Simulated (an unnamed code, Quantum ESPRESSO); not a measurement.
# Nb2NS2 MXene, 1 layer: capacitance across a vacuum gap, part 2 of 5

How does the Fermi level of Nb2NS2 MXene, 1 layer move as charge is added against a counter-electrode?

Quantum ESPRESSO 7.5; plane-wave DFT, LDA, GBRV ultrasoft pseudopotentials; geometry by the unnamed code with PAW datasets.

So far: Starting point; Relaxation with the unnamed code.

## Step 3: Self-consistent run: charge -0.0246 e

ESM with bc3 puts vacuum below and a metal electrode at the cell's upper end, z = c/2, which holds the counter charge and sets the zero of potential. tot_charge counts missing electrons, so a negative value adds electrons. The energies and forces that the log prints for charged cells are not used here.

Level of this step: plane-wave DFT, LDA, GBRV ultrasoft pseudopotentials (Quantum ESPRESSO 7.5).

File q0.in:

```
&control
  prefix = 'q0'
  outdir = './out'
  pseudo_dir = './pseudo'
  calculation = 'scf'
  tprnfor = .true.
/
&system
  ibrav = 0
  nat = 5
  ntyp = 3
  ecutwfc = 40
  ecutrho = 200
  occupations = 'smearing'
  smearing = 'fd'
  degauss = 0.004
  assume_isolated = 'esm'
  esm_bc = 'bc3'
  tot_charge = -0.0246
/
&electrons
  conv_thr = 1e-08
  mixing_beta = 0.4
  electron_maxstep = 120
  mixing_mode = 'local-TF'
/
ATOMIC_SPECIES
  S   32.0600  s_lda_v1.4.uspp.F.UPF
  Nb  92.9064  nb_lda_v1.uspp.F.UPF
  N   14.0070  n_lda_v1.2.uspp.F.UPF
CELL_PARAMETERS angstrom
  3.30613838108650 0.00000000000000 -0.00000000000000
  -1.65306919054325 2.86319982644767 -0.00000000000000
  -0.00000000000000 -0.00000000000000 22.01895940740000
ATOMIC_POSITIONS crystal
  S   0.333333333333 0.666666666667 -0.079202285500
  Nb  0.666666666667 0.333333333333 -0.006387532339
  N   0.000000000000 0.000000000000 0.045415406289
  Nb  0.333333333333 0.666666666667 0.097218345042
  S   0.666666666667 0.333333333333 0.170033099209
K_POINTS automatic
  24 24 1 0 0 0
```

Launch:

```bash
OMP_NUM_THREADS=1 mpirun -n 4 pw.x -nk 4 -in q0.in > q0.out
```

The log of the run:

```text
Program PWSCF v.7.5 starts
[citation notice left out]

     Parallel version (MPI & OpenMP), running on       4 processor cores
     Number of MPI processes:                 4
     Threads/MPI process:                     1

     MPI processes distributed on     1 nodes
[...]
Current dimensions of program PWSCF are:
     Max number of different atomic species (ntypx) = 10
     Max number of k-points (npk) =  40000
     Max angular momentum in pseudopotentials (lmaxx) =  4
     Message from routine setup:
     using ibrav=0 with symmetry is DISCOURAGED, use correct ibrav instead

     K-points division:     npool     =       4
     Subspace diagonalization in iterative solution of the eigenvalue problem:
     a serial algorithm will be used

     G-vector sticks info
     --------------------
     sticks:   dense  smooth     PW     G-vecs:    dense   smooth      PW
     Sum         547     433    127                67129    48167    8031

     Using Slab Decomposition

     bravais-lattice index     =            0
     lattice parameter (alat)  =       6.2477  a.u.
     unit-cell volume          =    1406.5853 (a.u.)^3
     number of atoms/cell      =            5
     number of atomic types    =            3
     number of electrons       =        43.02
     number of Kohn-Sham states=           26
     kinetic-energy cutoff     =      40.0000  Ry
     charge density cutoff     =     200.0000  Ry
     scf convergence threshold =      1.0E-08
     mixing beta               =       0.4000
     number of iterations used =            8  local-TF  mixing
     Exchange-correlation= SLA  PZ   NOGX NOGC
                           (   1   1   0   0   0   0   0)

     Effective Screening Medium Method
     =================================
     Boundary Conditions: Vacuum-Slab-Metal
     total charge in unit cell        =  -0.0246
     grid points for fit at edges     =        4

     celldm(1)=   6.247696  celldm(2)=   0.000000  celldm(3)=   0.000000
     celldm(4)=   0.000000  celldm(5)=   0.000000  celldm(6)=   0.000000

     crystal axes: (cart. coord. in units of alat)
               a(1) = (   1.000000   0.000000  -0.000000 )
               a(2) = (  -0.500000   0.866025  -0.000000 )
               a(3) = (  -0.000000  -0.000000   6.660024 )

     reciprocal axes: (cart. coord. in units 2 pi/alat)
               b(1) = (  1.000000  0.577350  0.000000 )
               b(2) = (  0.000000  1.154701  0.000000 )
               b(3) = (  0.000000  0.000000  0.150150 )

     PseudoPot. # 1 for S  read from file:
     ./pseudo/s_lda_v1.4.uspp.F.UPF
     Pseudo is Ultrasoft + core correction, Zval =  6.0
     Generated by new atomic code, or converted to UPF format
     Using radial grid of  907 points,  6 beta functions with:
                l(1) =   0
                l(2) =   0
                l(3) =   1
                l(4) =   1
                l(5) =   2
                l(6) =   2
     Q(r) pseudized with  8 coefficients,  rinner =    1.300   1.300   1.300
                                                       1.300   1.300

     PseudoPot. # 2 for Nb read from file:
     ./pseudo/nb_lda_v1.uspp.F.UPF
     Pseudo is Ultrasoft + core correction, Zval = 13.0
     Generated by new atomic code, or converted to UPF format
     Using radial grid of  887 points,  6 beta functions with:
                l(1) =   0
                l(2) =   0
                l(3) =   1
                l(4) =   1
                l(5) =   2
                l(6) =   2
     Q(r) pseudized with  6 coefficients,  rinner =    1.000   1.000   1.000
                                                       1.000   1.000

     PseudoPot. # 3 for N  read from file:
     ./pseudo/n_lda_v1.2.uspp.F.UPF
     Pseudo is Ultrasoft + core correction, Zval =  5.0
     Generated by new atomic code, or converted to UPF format
     Using radial grid of  729 points,  4 beta functions with:
                l(1) =   0
                l(2) =   0
                l(3) =   1
                l(4) =   1
     Q(r) pseudized with  8 coefficients,  rinner =    0.900   0.900   0.900

     atomic species   valence    mass     pseudopotential
     S                 6.00    32.06000     S ( 1.00)
     Nb               13.00    92.90640     Nb( 1.00)
     N                 5.00    14.00700     N ( 1.00)

      6 Sym. Ops. (no inversion) found

   Cartesian axes

     site n.     atom                  positions (alat units)
         1        S      tau(   1) = (  -0.0000000   0.5773503  -0.5274891  )
         2        Nb     tau(   2) = (   0.5000000   0.2886751  -0.0425411  )
         3        N      tau(   3) = (   0.0000000   0.0000000   0.3024677  )
         4        Nb     tau(   4) = (  -0.0000000   0.5773503   0.6474765  )
         5        S      tau(   5) = (   0.5000000   0.2886751   1.1324244  )

     number of k points=    61  Fermi-Dirac smearing, width (Ry)=  0.0040
                       cart. coord. in units 2pi/alat
        k(    1) = (   0.0000000   0.0000000   0.0000000), wk =   0.0034722
        k(    2) = (   0.0000000   0.0481125   0.0000000), wk =   0.0208333
        k(    3) = (   0.0000000   0.0962250   0.0000000), wk =   0.0208333
        k(    4) = (   0.0000000   0.1443376   0.0000000), wk =   0.0208333
        k(    5) = (   0.0000000   0.1924501   0.0000000), wk =   0.0208333
        k(    6) = (   0.0000000   0.2405626   0.0000000), wk =   0.0208333
        k(    7) = (   0.0000000   0.2886751   0.0000000), wk =   0.0208333
        k(    8) = (   0.0000000   0.3367877   0.0000000), wk =   0.0208333
        k(    9) = (   0.0000000   0.3849002   0.0000000), wk =   0.0208333
        k(   10) = (   0.0000000   0.4330127   0.0000000), wk =   0.0208333
[...]
k(   61) = (   0.3333333   0.5773503   0.0000000), wk =   0.0069444

     Dense  grid:    67129 G-vectors     FFT dimensions: (  30,  30, 192)

     Smooth grid:    48167 G-vectors     FFT dimensions: (  25,  25, 180)

     Initial potential from superposition of free atoms

     starting charge      42.9956, renormalised to      43.0246

     negative rho (up, down):  3.135E-03 0.000E+00
     Starting wfcs are   38 randomized atomic wfcs

     Self-consistent Calculation

     iteration #  1     ecut=    40.00 Ry     beta= 0.40
     Davidson diagonalization with overlap
     ethr =  1.00E-02,  avg # of iterations =  1.0

[...]
iteration #  6     ecut=    40.00 Ry     beta= 0.40
[...]
negative rho (up, down):  1.652E-02 0.000E+00

[...]
total energy              =    -305.02606043 Ry
     estimated scf accuracy    <       0.38623764 Ry

     iteration #  7     ecut=    40.00 Ry     beta= 0.40
[...]
negative rho (up, down):  7.388E-03 0.000E+00

[...]
total energy              =    -305.02202766 Ry
     estimated scf accuracy    <       0.42938706 Ry

     iteration #  8     ecut=    40.00 Ry     beta= 0.40
[...]
negative rho (up, down):  2.731E-03 0.000E+00

[...]
total energy              =    -304.90038894 Ry
     estimated scf accuracy    <       0.41433621 Ry

     iteration #  9     ecut=    40.00 Ry     beta= 0.40
[...]
negative rho (up, down):  3.166E-03 0.000E+00

[...]
total energy              =    -304.94963687 Ry
     estimated scf accuracy    <       0.05092853 Ry

     iteration # 10     ecut=    40.00 Ry     beta= 0.40
[...]
negative rho (up, down):  8.075E-04 0.000E+00

[...]
total energy              =    -304.93703459 Ry
     estimated scf accuracy    <       0.05317907 Ry

     iteration # 11     ecut=    40.00 Ry     beta= 0.40
[...]
negative rho (up, down):  4.995E-04 0.000E+00

[...]
total energy              =    -304.94456434 Ry
     estimated scf accuracy    <       0.00641941 Ry

     iteration # 12     ecut=    40.00 Ry     beta= 0.40
[...]
c_bands:  1 eigenvalues not converged
[...]
negative rho (up, down):  9.317E-04 0.000E+00

[...]
total energy              =    -304.95439577 Ry
     estimated scf accuracy    <       0.04283476 Ry

     iteration # 13     ecut=    40.00 Ry     beta= 0.40
[...]
negative rho (up, down):  1.584E-03 0.000E+00

[...]
total energy              =    -304.94958546 Ry
     estimated scf accuracy    <       0.01779972 Ry

     iteration # 14     ecut=    40.00 Ry     beta= 0.40
[...]
negative rho (up, down):  2.772E-03 0.000E+00

[...]
total energy              =    -304.95107728 Ry
     estimated scf accuracy    <       0.00480233 Ry

[...]
iteration # 38     ecut=    40.00 Ry     beta= 0.40
[...]
negative rho (up, down):  3.185E-03 0.000E+00

[...]
total energy              =    -304.95422326 Ry
     estimated scf accuracy    <       0.00000561 Ry

     iteration # 39     ecut=    40.00 Ry     beta= 0.40
[...]
negative rho (up, down):  3.276E-03 0.000E+00

[...]
total energy              =    -304.95413049 Ry
     estimated scf accuracy    <       0.00000058 Ry

     iteration # 40     ecut=    40.00 Ry     beta= 0.40
[...]
negative rho (up, down):  3.302E-03 0.000E+00

[...]
total energy              =    -304.95410923 Ry
     estimated scf accuracy    <       0.00000052 Ry

     iteration # 41     ecut=    40.00 Ry     beta= 0.40
[...]
negative rho (up, down):  3.319E-03 0.000E+00

[...]
total energy              =    -304.95407151 Ry
     estimated scf accuracy    <       0.00000009 Ry

     iteration # 42     ecut=    40.00 Ry     beta= 0.40
[...]
negative rho (up, down):  3.320E-03 0.000E+00

[...]
total energy              =    -304.95408225 Ry
     estimated scf accuracy    <       0.00000042 Ry

     iteration # 43     ecut=    40.00 Ry     beta= 0.40
[...]
negative rho (up, down):  3.320E-03 0.000E+00

[...]
total energy              =    -304.95408415 Ry
     estimated scf accuracy    <       0.00000002 Ry

     iteration # 44     ecut=    40.00 Ry     beta= 0.40
[...]
negative rho (up, down):  3.322E-03 0.000E+00

[...]
total energy              =    -304.95408141 Ry
     estimated scf accuracy    <       0.00000002 Ry

     iteration # 45     ecut=    40.00 Ry     beta= 0.40
[...]
negative rho (up, down):  3.325E-03 0.000E+00

[...]
End of self-consistent calculation

          k = 0.0000 0.0000 0.0000 (  6023 PWs)   bands (ev):

   -58.5532 -58.4427 -35.0052 -34.5286 -34.5286 -34.4208 -34.4208 -34.3825
   -18.7343 -16.1878 -15.8456 -10.0361  -8.9997  -8.9997  -6.7919  -5.2362
    -5.0950  -5.0950  -4.0924  -4.0924  -3.4816  -3.4816  -3.0174  -1.9649
    -1.6108  -1.6108

          k = 0.0000 0.0481 0.0000 (  6039 PWs)   bands (ev):

   -58.5521 -58.4424 -35.0030 -34.5408 -34.5318 -34.4270 -34.4211 -34.3789
   -18.7184 -16.1714 -15.8447 -10.0042  -9.0239  -8.9877  -6.7378  -5.5360
    -5.0835  -4.8809  -4.2520  -4.2211  -3.5086  -3.3588  -2.9530  -1.8930
    -1.6124  -1.5884

          k = 0.0000 0.0962 0.0000 (  6021 PWs)   bands (ev):

   -58.5488 -58.4416 -34.9968 -34.5736 -34.5408 -34.4449 -34.4219 -34.3711
   -18.6727 -16.1233 -15.8404  -9.9110  -9.0830  -8.9535  -6.5978  -5.9299
    -5.0589  -4.8025  -4.5400  -4.4458  -3.6441  -3.1528  -2.7993  -1.7647
    -1.5347  -1.5047

          k = 0.0000 0.1443 0.0000 (  6027 PWs)   bands (ev):

   -58.5434 -58.4403 -34.9876 -34.6206 -34.5546 -34.4723 -34.4238 -34.3640
   -18.6039 -16.0467 -15.8269  -9.7650  -9.1484  -8.9023  -6.4662  -6.2837
    -5.1506  -5.0600  -4.6208  -4.5974  -3.8833  -2.9868  -2.6231  -1.7152
    -1.3314  -1.2849

          k = 0.0000 0.1925 0.0000 (  6015 PWs)   bands (ev):

   -58.5363 -58.4388 -34.9774 -34.6767 -34.5719 -34.5053 -34.4270 -34.3600
   -18.5219 -15.9473 -15.7947  -9.5886  -9.1882  -8.8424  -6.7379  -6.2738
    -5.5539  -5.1367  -4.6788  -4.6770  -4.1674  -2.8681  -2.4626  -1.6722
    -1.0729  -1.0526

          k = 0.0000 0.2406 0.0000 (  5997 PWs)   bands (ev):

   -58.5277 -58.4372 -34.9692 -34.7375 -34.5911 -34.5389 -34.4316 -34.3600
   -18.4388 -15.8358 -15.7300  -9.4510  -9.1454  -8.7835  -7.0601  -6.4311
    -5.7469  -5.2463  -4.8556  -4.6615  -4.4176  -2.7541  -2.3264  -1.6360
    -0.9073  -0.7792

[...]
the Fermi energy is    -2.7170 ev

!    total energy              =    -304.95407361 Ry
     estimated scf accuracy    <          7.9E-09 Ry
     smearing contrib. (-TS)   =      -0.00120446 Ry
     internal energy E=F+TS    =    -304.95286915 Ry

     The total energy is F=E-TS. E is the sum of the following terms:
     one-electron contribution =  -23409.48947047 Ry
     hartree contribution      =   11700.38400276 Ry
     xc contribution           =     -58.84424832 Ry
     ewald contribution        =   11462.99684689 Ry

     convergence has been achieved in  45 iterations

     negative rho (up, down):  3.325E-03 0.000E+00

     Forces acting on atoms (cartesian axes, Ry/au):

     atom    1 type  1   force =     0.00000000    0.00000000    0.02084205
     atom    2 type  2   force =     0.00000000    0.00000000    0.01055204
     atom    3 type  3   force =     0.00000000    0.00000000   -0.00000303
     atom    4 type  2   force =     0.00000000   -0.00000000   -0.01175443
     atom    5 type  1   force =     0.00000000   -0.00000000   -0.01949141

     Total force =     0.032616     Total SCF correction =     0.000527

[...]
=------------------------------------------------------------------------------=
   JOB DONE.
=------------------------------------------------------------------------------=
[...]
```

This step gave:

| Quantity | Value |
| --- | --- |
| Fermi energy | -2.717 eV |
| vacuum line at the lower end of the cell, over the Fermi level | 5.675 eV |
| slope of the potential above | -0.4705 eV/Å |
| vacuum line at the upper end of the cell, over the Fermi level | 2.717 eV |

The potential energy, planar mean oscillates, so the rows of the table below give means over windows of 2.41 Å about each position, cut where the curve ends. Its maxima inside the range that stand out by 2 % of the span (Å: eV): -1.0: -5.30, 0.7: -9.84, 1.4: -9.81, 3.1: -5.41, 5.6: 5.11. Its minima: -1.7: -12.4, -0.1: -26.1, 1.0: -11.5, 2.2: -26.0, 3.7: -12.4.

Electrostatic potential energy of an electron; zero at the Fermi level. The potential energy, planar mean by z; means over each step:

| z (Å) | potential energy, planar mean (eV) |
| --- | --- |
| -9.80 | 5.68 |
| -7.39 | 5.68 |
| -4.98 | 5.67 |
| -2.57 | -1.21 |
| -0.16 | -14.2 |
| 2.25 | -14.2 |
| 4.66 | -0.904 |
| 7.07 | 4.56 |
| 9.48 | 3.44 |

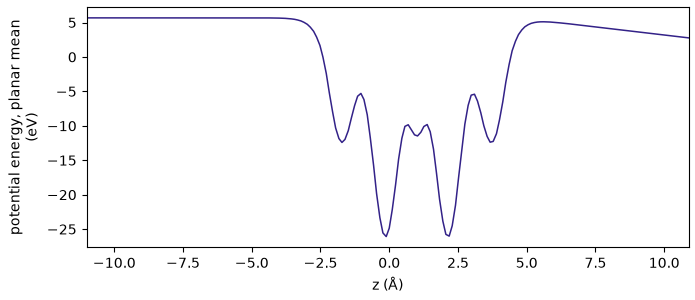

Potential energy, planar mean, plotted against z.

The run needed 45 iterations to bring the estimated error under 1e-08 Ry.

Inside the slab this potential holds the local part of the pseudopotentials, which can be repulsive at the nuclei; only its value in the vacuum has a meaning of its own.

Gauss's law asks for a slope of 180.95 q/A = -0.470 eV/Å in the gap; the run gives -0.471.

(Continued in part 3 of 5.)

[Logs are printed without paths, hosts, clocks, repeated set-up lines and the standing remarks that a program may print on its own settings, such as how far it seeks lower states.]

[Hosts, paths, dates, database ids (printed as entryN), source tags and the programs' standing remarks are cut or masked in the printed files.]

[Maps of the electrostatic potential energy from the unnamed code leave out the sawtooth potential of an applied field or a dipole correction, so their vacuum need not be flat; planar profiles and work functions include it.]
